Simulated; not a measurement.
# Re (charge +0.75): atomic calculation

System: Re with charge +0.75 in the configuration [Xe] 4f14 5d5.25 6s1 (5d: 4.25 up, 1 down, 6s: 0.5 up, 0.5 down).
Method: scalar-relativistic Kohn-Sham, PBE, spin-polarised, spherical densities, point nucleus (the in-house radial solver).

**Input file**
```
Z 75
configuration [Xe] 4f14 6s0.5 6s0.5 5d4.25 5d1
relativity scalar-relativistic
functional pbe,pbe
spin polarised
nucleus point
c 137.035999084
```

Energies in input and log are in hartree, lengths in bohr.

Hardware: 1 CPU thread, shared host.

**Log**
```
1s      1   1.0000       -2633.91806825
2s      1   1.0000        -456.81374083
2p      1   3.0000        -398.62822803
3s      1   1.0000        -105.89769295
3p      1   3.0000         -88.74406054
3d      1   5.0000         -69.31468818
4s      1   1.0000         -22.24291926
4p      1   3.0000         -16.61735961
4d      1   5.0000          -9.56368816
4f      1   7.0000          -1.73794251
5s      1   1.0000          -3.33575391
5p      1   3.0000          -1.94037180
6s      1   0.5000          -0.41270511
5d      1   4.2500          -0.41662247
1s      2   1.0000       -2633.91825365
2s      2   1.0000        -456.80809821
2p      2   3.0000        -398.62373859
3s      2   1.0000        -105.89606239
3p      2   3.0000         -88.74217211
3d      2   5.0000         -69.31093766
4s      2   1.0000         -22.23786300
4p      2   3.0000         -16.61271159
4d      2   5.0000          -9.55821218
4f      2   7.0000          -1.72706665
5s      2   1.0000          -3.28697515
5p      2   3.0000          -1.87603433
6s      2   0.5000          -0.36367968
5d      2   1.0000          -0.34170924
Etot -16692.055942768224
Ekin 18450.02728480538
Encl -41310.507587006665
Eh 6498.759445685362
Exc -330.3350862522984
err 8.338400785630283e-09
it 15
```

**Orbitals**

| orbital | occupation | energy (eV) | ⟨r⟩ (bohr) | outer maximum (bohr) |
| --- | --- | --- | --- | --- |
| 1s down | 1 | −71672.6 | 0.01803 | 0.0112 |
| 1s up | 1 | −71672.6 | 0.01803 | 0.0112 |
| 2s up | 1 | −12430.5 | 0.07621 | 0.0645 |
| 2s down | 1 | −12430.4 | 0.07620 | 0.0645 |
| 2p up | 3 | −10847.2 | 0.06834 | 0.0530 |
| 2p down | 3 | −10847.1 | 0.06834 | 0.0530 |
| 3s up | 1 | −2881.6 | 0.1974 | 0.182 |
| 3s down | 1 | −2881.6 | 0.1974 | 0.182 |
| 3p up | 3 | −2414.8 | 0.1979 | 0.180 |
| 3p down | 3 | −2414.8 | 0.1979 | 0.180 |
| 3d up | 5 | −1886.1 | 0.1792 | 0.147 |
| 3d down | 5 | −1886.0 | 0.1792 | 0.147 |
| 4s up | 1 | −605.261 | 0.4405 | 0.413 |
| 4s down | 1 | −605.123 | 0.4405 | 0.413 |
| 4p up | 3 | −452.181 | 0.4686 | 0.433 |
| 4p down | 3 | −452.055 | 0.4686 | 0.433 |
| 4d up | 5 | −260.241 | 0.5000 | 0.443 |
| 4d down | 5 | −260.092 | 0.4999 | 0.443 |
| 5s up | 1 | −90.770 | 1.039 | 0.939 |
| 5s down | 1 | −89.443 | 1.034 | 0.936 |
| 5p up | 3 | −52.800 | 1.213 | 1.06 |
| 5p down | 3 | −51.049 | 1.206 | 1.06 |
| 4f up | 7 | −47.292 | 0.5821 | 0.417 |
| 4f down | 7 | −46.996 | 0.5792 | 0.417 |
| 5d up | 4.25 | −11.337 | 1.869 | 1.43 |
| 6s up | 0.5 | −11.230 | 2.885 | 2.48 |
| 6s down | 0.5 | −9.896 | 3.007 | 2.55 |
| 5d down | 1 | −9.298 | 1.924 | 1.42 |

**Slater integrals of the outer shells (hartree)**

| integral | value |
| --- | --- |
| F0(6s,6s) | 0.3126 |
| F0(6s,5d) | 0.3627 |
| G2(6s,5d) | 0.1037 |
| F0(6s,4f) | 0.4113 |
| G3(6s,4f) | 0.0117 |
| F0(5d,5d) | 0.4870 |
| F2(5d,5d) | 0.2471 |
| F4(5d,5d) | 0.1611 |
| F0(5d,4f) | 0.6408 |
| F2(5d,4f) | 0.1393 |
| F4(5d,4f) | 0.0639 |
| G1(5d,4f) | 0.0507 |
| G3(5d,4f) | 0.0445 |
| G5(5d,4f) | 0.0348 |

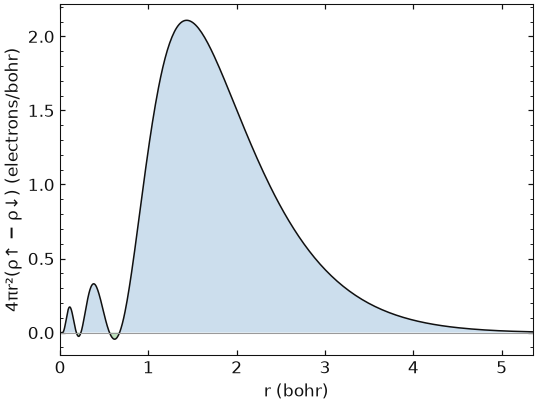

Figure 1. The radial spin density. The curve integrates to 3.25 unpaired electrons, held by 5d (+3.25). Its largest value, 2.11 electrons/bohr, lies near r = 1.4 bohr. Regions of the opposite sign hold 0.0051 electrons in all, from the polarisation of filled shells.

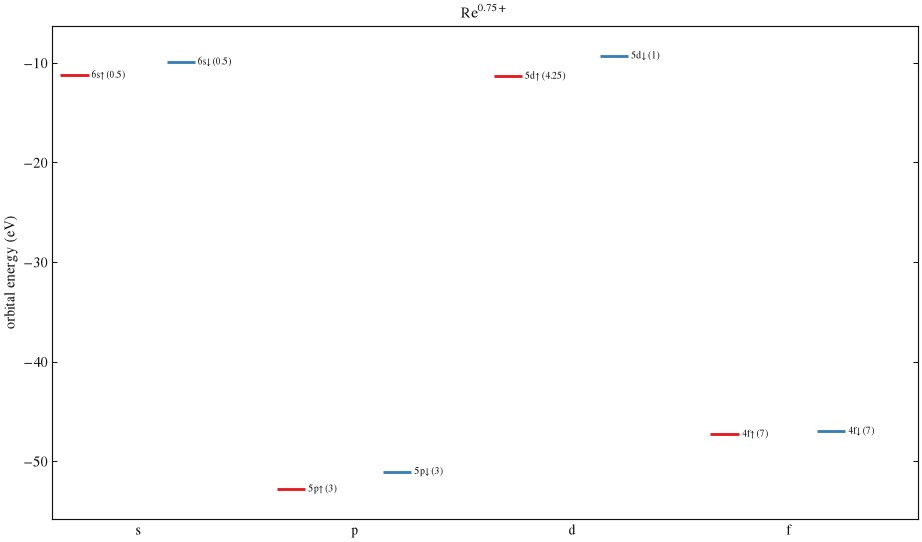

Figure 2. The outer levels are drawn (occupations in brackets, up spins at the left of each column and down spins at the right). The highest occupied level is 5d down at −9.30 eV. The highest 6 occupied levels, from the top down, are 5d down (−9.30 eV), 6s down (−9.90 eV), 6s up (−11.2 eV), 5d up (−11.3 eV), 4f down (−47.0 eV), 4f up (−47.3 eV). The largest exchange splitting (down less up) among the shells drawn in both spins is that of 5d, 2.04 eV.

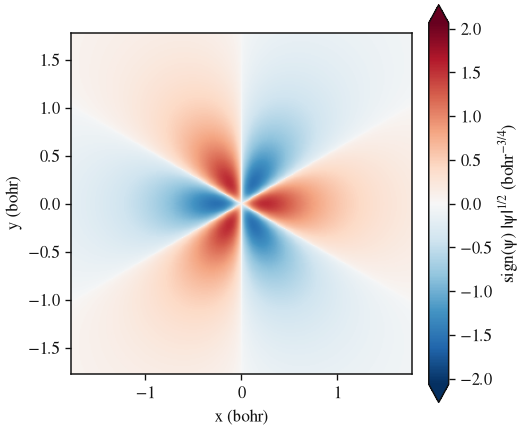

Figure 3. The 4f(x(x²−3y²)) orbital of down spin. In the xy plane through the nucleus, the colour gives the signed square root of ψ. The radial function comes from the spherical calculation and is multiplied by a real spherical harmonic; the overall sign is chosen so that the largest lobe of P(r) is positive; at the scalar-relativistic level it is the large component. It has three nodal planes that hold the z axis and no radial node. The maximum of P² lies at 0.417 bohr, ⟨r⟩ = 0.579 bohr, 90 % of the charge lies within 0.952 bohr, and the eigenvalue is −47.0 eV, with 7 electrons in the shell for this spin.

**Summary**

- outcome: converged
- total energy: −16692.0559 hartree
- kinetic energy: 18450.0273 hartree
- electron–nucleus energy: −41310.5076 hartree
- Hartree energy: 6498.7594 hartree
- exchange–correlation energy: −330.335086 hartree
- radius at density 0.001 e/bohr³: 4.32 bohr
- SCF iterations: 15

Time and hardware: the run behind this took 0.26 s of wall time on one thread (processor not recorded).
